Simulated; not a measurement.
Si$_{3}$N$_{4}$: single-point calculation

System: Si$_{3}$N$_{4}$ (disordered cell, 21 atoms in the cell).
Method: DFT PBE, scalar-relativistic, plane waves, PAW, no spin polarisation.

It belongs to a series of runs on one base structure; here: last frame at 2880 K on a finer mesh. Figures and captions count atoms from 1; the log counts them from 0 in places.

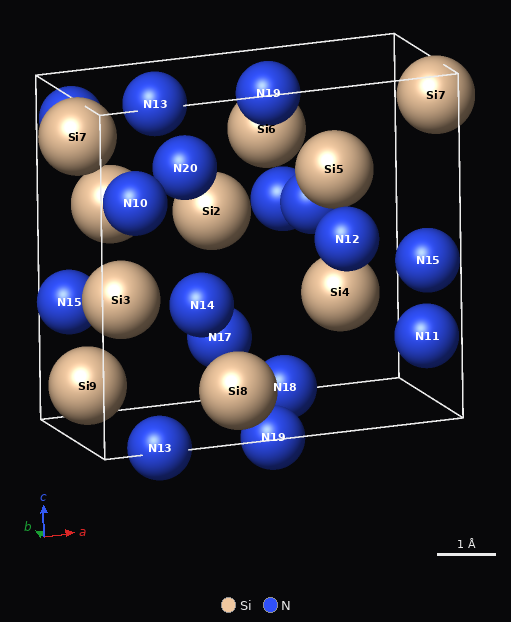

**Figure 1.** The structure as given in the input (spheres-only view of the cell of the calculation, seen slightly off an axis; atoms are numbered from 1 in the order of the input).

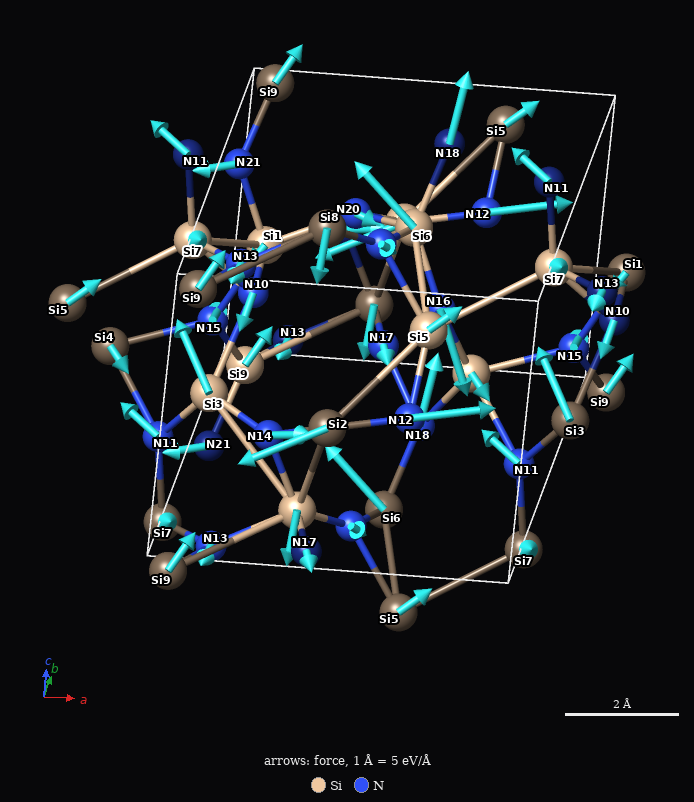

**Figure 2.** Forces on the atoms as teal arrows (ball-and-stick view of the cell of the calculation, seen at an oblique angle; neighbours outside the cell are drawn fainter; atoms are numbered from 1 in the order of the input). The largest act on Si2 (8.58 eV/Å); N16 (8.48 eV/Å); Si6 (7.96 eV/Å); Si3 (7.87 eV/Å), among others. The geometry is not a stationary point of this energy.

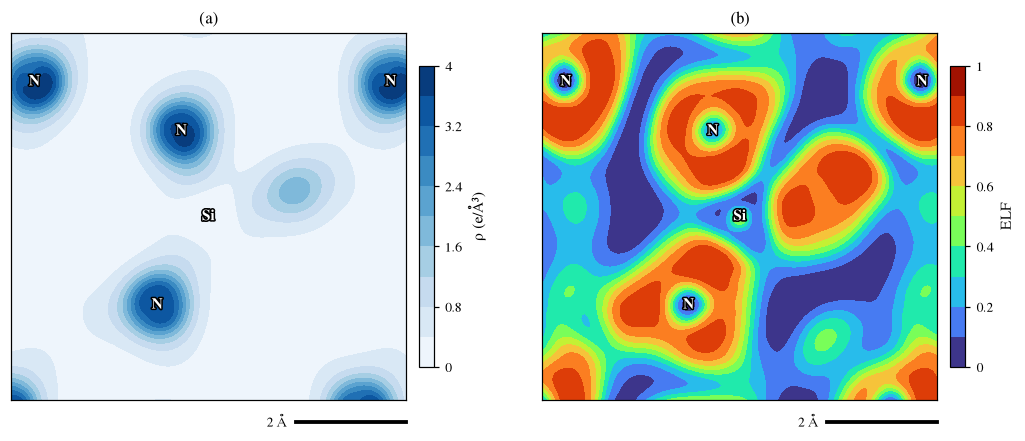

**Figure 3.** (a) valence charge density (pseudo); (b) ELF on the (010) plane of the calculation cell. The plane passes through Si and N nuclei. Away from the nuclei the density in this plane falls to 0.04 e/Å³ at its lowest. In a PAW calculation such maps are meaningful between the atoms, not at the nuclei.

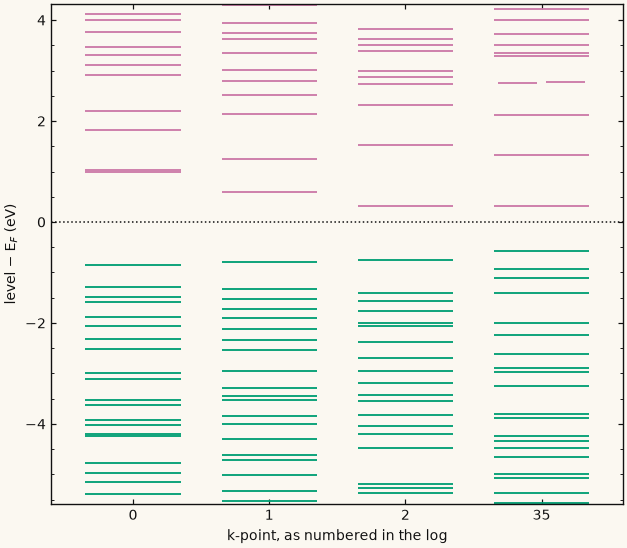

**Figure 4.** Kohn–Sham levels near the Fermi level (dotted) at the few k-points that the log prints; levels within 0.02 eV of each other stand side by side. Among these points the highest filled and lowest empty levels are 0.90 eV apart; the gap on the full mesh, 0.88 eV, has an edge at a point that isn't printed.

These pictures come from the run below.

Input file
```yaml
crystal:
  lattice:
    - [6.45212, 0.246429, 0.275834]
    - [0.246429, 6.257687, 0.238667]
    - [0.275834, 0.238667, 5.97352]
  atoms:
    - { symbol: Si, position: [0.1374163814, 0.6350848915, 0.6515025023] }
    - { symbol: Si, position: [0.4702433173, 0.9169461996, 0.5588094527] }
    - { symbol: Si, position: [0.0902556358, 0.2157527226, 0.4282185127] }
    - { symbol: Si, position: [0.7570436571, 0.5301690439, 0.3330448305] }
    - { symbol: Si, position: [0.6815224427, 0.1713742991, 0.7403406534] }
    - { symbol: Si, position: [0.5574446902, 0.5279288832, 0.8323957617] }
    - { symbol: Si, position: [0.98862475, 0.2915177951, 0.9062027407] }
    - { symbol: Si, position: [0.3880841781, 0.0733503252, 0.1447358063] }
    - { symbol: Si, position: [0.0944097057, 0.7857962757, 0.1119245687] }
    - { symbol: "N", position: [0.1594625624, 0.3640393874, 0.6825161025] }
    - { symbol: "N", position: [0.9521446445, 0.2839647627, 0.2109026813] }
    - { symbol: "N", position: [0.6818934255, 0.9914180093, 0.5594374927] }
    - { symbol: "N", position: [0.1639110599, 0.059382193, 0.0069153346] }
    - { symbol: "N", position: [0.2881331131, 0.0661678054, 0.406655104] }
    - { symbol: "N", position: [0.0170794556, 0.6213853279, 0.3833863492] }
    - { symbol: "N", position: [0.6668917013, 0.440404521, 0.6168457879] }
    - { symbol: "N", position: [0.4665083942, 0.8017561175, 0.2056778826] }
    - { symbol: "N", position: [0.615168478, 0.628590716, 0.0621284366] }
    - { symbol: "N", position: [0.5136865782, 0.2500586311, 0.9728215186] }
    - { symbol: "N", position: [0.3631533093, 0.7261012233, 0.7195305112] }
    - { symbol: "N", position: [0.0376002965, 0.6633360256, 0.909604581] }
basis:
  ecutwfc: 420
kpoints:
  mp_grid: { grid: [4, 4, 4] }
hamiltonian:
  xc: pbe
scf:
  occupations: { method: fermi_dirac, width: 0.2482 }
output:
  forces: true
  stress: true
  eigenvalues: true
  populations: true
  write_density: true
  write_potential: true
  elf: true
  volumetric_format: npy
```

Command:
```bash
dft run input.yaml --threads 2 --pin off --max-ram 5120MiB --backend cpu --events-out ev --progress --plain --runs-dir out
```

What the program printed
```
band count auto-derived: 73 (N_el = 96.0; filled up to band 48; 69 by the electrons, moments and atoms)
Engine: dft, aarch64-unknown-linux-gnu
Pseudopotentials: kind: paw
Pseudopotential: Si, paw, valence charge 4, recommended cutoff 420 eV (normal), Si.paw
Pseudopotential: N, paw, valence charge 5, recommended cutoff 420 eV (normal), N.paw
Functional definition: PBE
  parameter kappa = 0.804
  parameter beta = 0.06672455060314922
  exchange = pbe_x(kappa = kappa, mu = beta*pi^2/3)
  correlation = pbe_c(beta = beta)
Crystal: 21 atoms, lattice volume = 240.009 Å³
Basis set: ecut = 420 eV, 4697 PW (Γ), exchange–correlation on 90×90×90 points (8 copies of the dense FFT grid, shifted against one another)
Bands: 73, of which v1, the nominal top of the filled ones, is band 48 counted from 1 (47 counted from 0)
Symmetry: 1 space group operations
Space group: P1 (ITA 1), of the structure as read, at distance tolerance 6.2e-5 Å
k-points: 36 of 64 (time reversal used)
Non-local potential: Si, projectors of the file, l = 0: 2, l = 1: 2, l = 2: 2
Non-local potential: N, projectors of the file, l = 0: 2, l = 1: 2, l = 2: 1
PAW form: soft (Blöchl's): semilocal exchange-correlation on the pseudo side does not see the compensation charge
PAW one-centre angular grid: Si, 110 points (default); XC on 64 Gauss nodes
PAW one-centre angular grid: N, 110 points (default); XC on 64 Gauss nodes
Initial density: superposition of atomic densities (neutral atoms: chi_scale 0, normalization atom), corrected by the library's trained network
Initial wavefunctions: pseudopotential atomic-orbital guess
Functional: x = pbe(κ = 0.804, μ = 0.2195149727645171), c = pbe(β = 0.06672455060314922)
SCF iter   1: F=—  HF=-10328.755798 eV  |F-HF|=—  |Δ(HF+E_count)|=         —  Δρ=8.28e-3  dr2=1.96e-1  ethr=1.77e-3  ⟨swp⟩=7.0  Hψ=13137  notcnv=0
preconditioner: auto → Resta (q_TF=auto, 2.342 Å⁻¹)  ε∞=4.3  [insulator: Δε(μ)=0.957 eV  Ē_g=12.969 eV  σ=0.248 eV  W_gap=0.73  n_scr=54 (ndim 8)  ℏωp=23.5 eV  f_vac=0.017  D(μ)=1.18/eV (n_scr^D=0)  ε∞_Penn≈4.3]
SCF iter   2: F=—  HF=-10328.726752 eV  |F-HF|=—  |Δ(HF+E_count)|=   2.90e-2  Δρ=4.28e-3  dr2=3.65e-2  ethr=2.04e-4  ⟨swp⟩=1.1  Hψ=3117  notcnv=0
preconditioner: auto → LDOS  [insulator: Δε(μ)=0.892 eV  Ē_g=12.960 eV  σ=0.248 eV  W_gap=0.70  n_scr=54 (ndim 8)  ℏωp=23.5 eV  f_vac=0.017  D(μ)=1.35/eV (n_scr^D=2)  ε∞_Penn≈4.3  β→1.0]
SCF iter   3: F=—  HF=-10328.728704 eV  |F-HF|=—  |Δ(HF+E_count)|=   1.95e-3  Δρ=3.02e-3  dr2=2.57e-2  ethr=3.81e-5  ⟨swp⟩=2.0  Hψ=4076  notcnv=0
SCF iter   4: F=—  HF=-10328.723531 eV  |F-HF|=—  |Δ(HF+E_count)|=   5.17e-3  Δρ=5.59e-4  dr2=8.50e-4  ethr=2.68e-5  ⟨swp⟩=2.1  Hψ=3619  notcnv=0
SCF iter   5: F=—  HF=-10328.723457 eV  |F-HF|=—  |Δ(HF+E_count)|=   7.34e-5  Δρ=1.62e-4  dr2=6.01e-5  ethr=8.86e-7  ⟨swp⟩=2.1  Hψ=4010  notcnv=0
SCF iter   6: F=—  HF=-10328.723431 eV  |F-HF|=—  |Δ(HF+E_count)|=   2.67e-5  Δρ=5.90e-5  dr2=8.14e-6  ethr=6.26e-8  ⟨swp⟩=2.1  Hψ=3837  notcnv=0
SCF iter   7: F=—  HF=-10328.723433 eV  |F-HF|=—  |Δ(HF+E_count)|=   2.21e-6  Δρ=1.85e-5  dr2=7.72e-7  ethr=8.48e-9  ⟨swp⟩=2.1  Hψ=3893  notcnv=0
SCF iter   8: F=—  HF=-10328.723433 eV  |F-HF|=—  |Δ(HF+E_count)|=   5.04e-7  Δρ=7.69e-6  dr2=1.64e-7  ethr=1.04e-10  ⟨swp⟩=13.6  Hψ=19020  notcnv=0
SCF iter   9: F=-10328.723434 eV  HF=-10328.723433 eV  |F-HF|=1.15e-8  |Δ(HF+E_count)|=   8.34e-8  Δρ=2.47e-6  dr2=1.56e-8  ethr=1.04e-10  ⟨swp⟩=8.0  Hψ=14354  notcnv=0
SCF 1 converged in 9 iterations: F = -10328.723434 eV  dr2 = 1.56e-8
  greatest PAW one-centre occupation: 0.825 electrons in one spin orbital (limit 2), on the N atom at site 11 (counted from 0), in its partial waves of l = 0
SCF converged after 9 iterations
Free energy (F): -10328.723434 eV
Harris-Foulkes:  -10328.723433 eV  (|F-HF|=1.15e-8)
Internal energy: -10328.369611 eV  (E = F + TS)
E sigma→0 (E₀):  -10328.546522 eV
Entropy (-TS):   -0.353823 eV (-16.849 meV/atom)
Fermi energy:    8.329832 eV
--- Per-component energies (eV) ---
  E_band       = 17.360410
  E_kinetic    = 2009.003440
  E_local      = -3554.652303  (includes V_loc(G=0)·N_el)
  E_nonlocal   = 778.637911
  E_hartree    = 1200.502652
  E_xc         = -1234.045189
  E_vxc        = -1358.924975  (∫ρ·V_xc dr)
  E_paw        = -6147.579331  (= ΣΔE_a)
  E_vpaw       = -257.709012  (= ΣTr[D̂ρ^β])
  E_aug_tail   = 0.001240  (compensation charges beyond the density's cutoff)
  E_ewald      = -3380.238031
  E_smearing   = -0.353823  (= −TS)
  E_closure    = -0.000000  (closes the sum)
  Σ components = -10328.723434   (vs F -10328.723434, Δ=0.00e0)
--- Forces (eV/Å), atoms counted from 1 ---
  atom   1  Si    -1.14083228    -1.00923929    -1.53368084
  atom   2  Si    -7.39674769    -3.22252636    -2.90505641
  atom   3  Si    -4.08043088     5.79154675     3.42391363
  atom   4  Si     2.02109623    -1.52045908    -1.68102945
  atom   5  Si     2.74336809     1.33912376     2.12763871
  atom   6  Si    -5.92651258     1.93568567     4.94306022
  atom   7  Si     1.15459875    -2.70190950     2.00243403
  atom   8  Si    -0.43487086    -1.86313625    -4.86735475
  atom   9  Si     1.88065383     2.78221304     2.63528062
  atom  10  N     -0.74067713    -2.23184581    -2.85612225
  atom  11  N     -3.96502924     2.88316071     1.12870407
  atom  12  N      7.36370237     2.31321107     0.72772578
  atom  13  N     -0.33060976    -3.26354954    -0.00997405
  atom  14  N      4.24820610    -2.46564240     2.43076872
  atom  15  N     -0.03238828     4.14277855    -1.32854883
  atom  16  N      3.06601718    -1.81274177    -7.69548481
  atom  17  N      0.87275123    -2.01240399    -0.83196086
  atom  18  N      0.98423498     2.62721998     6.28436715
  atom  19  N      1.23570431     1.23736651    -1.69387288
  atom  20  N      2.38697637    -0.75345115    -0.37803126
  atom  21  N     -3.90919640    -2.19529108     0.07725378
  max |Σ_I F_I| component: 1.10e-4 eV/Å
--- Stress (GPa, compression-positive) ---
       21.911621      -2.545136     -11.691211
       -2.545143      14.368346       9.840921
      -11.691205       9.840928       5.074847
  P = ⅓ Tr σ = 13.7849 GPa (137.849 kbar)
--- Band table (eV; the first three rows and the last of 36) ---
  k-point 0: bands = ["-11.3314", "-10.3202", "-9.3929", "-9.2177", "-9.0337", "-8.4201", "-8.0876", "-7.6761", "-7.2740", "-7.0745", "-6.5912", "-5.4860", "-2.2581", "-2.1171", "-1.6296", "-1.2339", "-0.3855", "-0.2346", "-0.0060", "0.7048", "0.9288", "0.9652", "1.4145", "1.6043", "1.7536", "1.9727", "2.2768", "2.6700", "2.9349", "3.1700", "3.3640", "3.5459", "4.0814", "4.1329", "4.3143", "4.4173", "4.6995", "4.8042", "5.2217", "5.3384", "5.8123", "6.0139", "6.2637", "6.4536", "6.7366", "6.8422", "7.0403", "7.4841", "9.3263", "9.3578", "10.1431", "10.5316", "11.2471", "11.4429", "11.6284", "11.8062", "12.1034", "12.3291", "12.4556", "13.1155", "13.1541", "13.4453", "13.5928", "14.1252", "14.3435", "14.3666", "14.7066", "15.0685", "15.1326", "15.4886", "15.9624", "16.0972", "16.4098"]
  k-point 1: bands = ["-11.2192", "-10.4392", "-9.3983", "-9.2461", "-8.9714", "-8.4668", "-8.1804", "-7.6693", "-7.3818", "-6.8857", "-6.6521", "-5.4732", "-2.2752", "-1.9308", "-1.3611", "-1.0606", "-0.5674", "-0.2995", "-0.0628", "0.3876", "0.8819", "1.2265", "1.5886", "1.7114", "1.9131", "2.0291", "2.3471", "2.4450", "2.7934", "2.9926", "3.3254", "3.6061", "3.7090", "4.0312", "4.3276", "4.4780", "4.7985", "4.8759", "5.0366", "5.3788", "5.7907", "6.0013", "6.2156", "6.4314", "6.6141", "6.8126", "7.0085", "7.5307", "8.9237", "9.5817", "10.4721", "10.8433", "11.1243", "11.3431", "11.6705", "11.9504", "12.0646", "12.2732", "12.6247", "12.9562", "13.2819", "13.5133", "13.7019", "14.0507", "14.2838", "14.4971", "14.8222", "15.0629", "15.2076", "15.5729", "15.7803", "16.0657", "16.1688"]
  k-point 2: bands = ["-11.0366", "-10.6396", "-9.4692", "-9.1647", "-8.8840", "-8.5147", "-8.3275", "-7.6830", "-7.4127", "-6.8272", "-6.6377", "-5.4614", "-2.1599", "-1.7465", "-1.3114", "-0.9593", "-0.6566", "-0.3970", "-0.0739", "0.5723", "0.9128", "1.2720", "1.5528", "1.7154", "1.8504", "2.1176", "2.2509", "2.5834", "2.6948", "2.9558", "3.0641", "3.1490", "3.8524", "4.1248", "4.2981", "4.4974", "4.7860", "4.9079", "5.1482", "5.3701", "5.6433", "5.9469", "6.2610", "6.3339", "6.5710", "6.7635", "6.9139", "7.5800", "8.6567", "9.8505", "10.6387", "11.0677", "11.2065", "11.3289", "11.7255", "11.8366", "11.9487", "12.1454", "12.6677", "13.0066", "13.1310", "13.6832", "13.8591", "14.1075", "14.3665", "14.5165", "14.9351", "15.0734", "15.4388", "15.4434", "15.8292", "15.9927", "16.3385"]
  k-point 35: bands = ["-10.9582", "-10.3820", "-9.7345", "-9.3191", "-8.9973", "-8.6677", "-8.3066", "-7.7902", "-7.5312", "-6.7185", "-6.1100", "-5.3823", "-2.1714", "-1.7913", "-1.5344", "-0.9444", "-0.3596", "-0.2464", "0.3807", "0.6799", "0.8656", "0.8688", "1.5466", "1.6200", "1.8934", "2.1422", "2.3766", "2.4277", "2.7624", "2.9527", "3.2665", "3.3379", "3.6705", "3.8545", "3.9984", "4.0954", "4.4457", "4.5253", "5.0906", "5.3589", "5.4320", "5.7168", "6.0896", "6.3192", "6.9266", "7.2285", "7.4074", "7.7455", "8.6496", "9.6555", "10.4510", "11.0804", "11.0994", "11.6169", "11.6704", "11.8397", "12.0541", "12.3387", "12.5480", "12.9256", "13.6072", "13.7385", "13.9281", "13.9801", "14.3710", "14.6498", "14.9824", "15.0613", "15.2876", "15.8005", "15.9174", "16.3261", "16.4239"]
--- Löwdin populations: 21 sites ---
  site symbol       q [e]
     0     Si      2.5802
     1     Si      2.5795
     2     Si      2.6550
     3     Si      2.7283
     4     Si      2.8818
     5     Si      2.5399
     6     Si      2.9781
     7     Si      2.5860
     8     Si      2.7405
     9      N      5.8992
    10      N      5.8130
    11      N      5.9450
    12      N      5.8576
    13      N      5.9790
    14      N      5.8196
    15      N      5.9517
    16      N      5.6167
    17      N      5.5919
    18      N      5.9154
    19      N      5.9288
    20      N      5.9340
  spilling = 0.015402 (of n_electrons = 96.000000)
```

File populations.tsv
```
# site	symbol	l	j	q
# orbitals = lowdin
# n_electrons = 96.000000
# spilling = 0.015402
0	Si	0_3S	-	0.809850
0	Si	1_3P	-	1.770374
1	Si	0_3S	-	0.756377
1	Si	1_3P	-	1.823154
2	Si	0_3S	-	0.860316
2	Si	1_3P	-	1.794701
3	Si	0_3S	-	0.974587
3	Si	1_3P	-	1.753665
4	Si	0_3S	-	0.897994
4	Si	1_3P	-	1.983821
5	Si	0_3S	-	0.760954
5	Si	1_3P	-	1.778921
6	Si	0_3S	-	1.002440
6	Si	1_3P	-	1.975675
7	Si	0_3S	-	0.784389
7	Si	1_3P	-	1.801632
8	Si	0_3S	-	0.919985
8	Si	1_3P	-	1.820525
9	N	0_2S	-	1.473129
9	N	1_2P	-	4.426107
10	N	0_2S	-	1.461197
10	N	1_2P	-	4.351788
11	N	0_2S	-	1.429741
11	N	1_2P	-	4.515294
12	N	0_2S	-	1.479354
12	N	1_2P	-	4.378223
13	N	0_2S	-	1.346649
13	N	1_2P	-	4.632346
14	N	0_2S	-	1.516954
14	N	1_2P	-	4.302631
15	N	0_2S	-	1.376387
15	N	1_2P	-	4.575286
16	N	0_2S	-	1.564598
16	N	1_2P	-	4.052146
17	N	0_2S	-	1.427647
17	N	1_2P	-	4.164280
18	N	0_2S	-	1.413960
18	N	1_2P	-	4.501462
19	N	0_2S	-	1.402135
19	N	1_2P	-	4.526673
20	N	0_2S	-	1.408499
20	N	1_2P	-	4.525520
```

Results in brief

```csv
quantity,value
outcome,converged
electrons treated,96
free energy,−10328.7234 eV
Fermi energy,8.330 eV
gap on the k-point mesh,0.88 eV
pressure,13.78 GPa
largest force (length of the vector),8.575 eV/Å
hardware,"2 threads of Arm Neoverse V2, 24 GiB of memory available, shared host"
wall time,53 s (CPU time 1.8 min)
peak memory,0.77 GiB
```
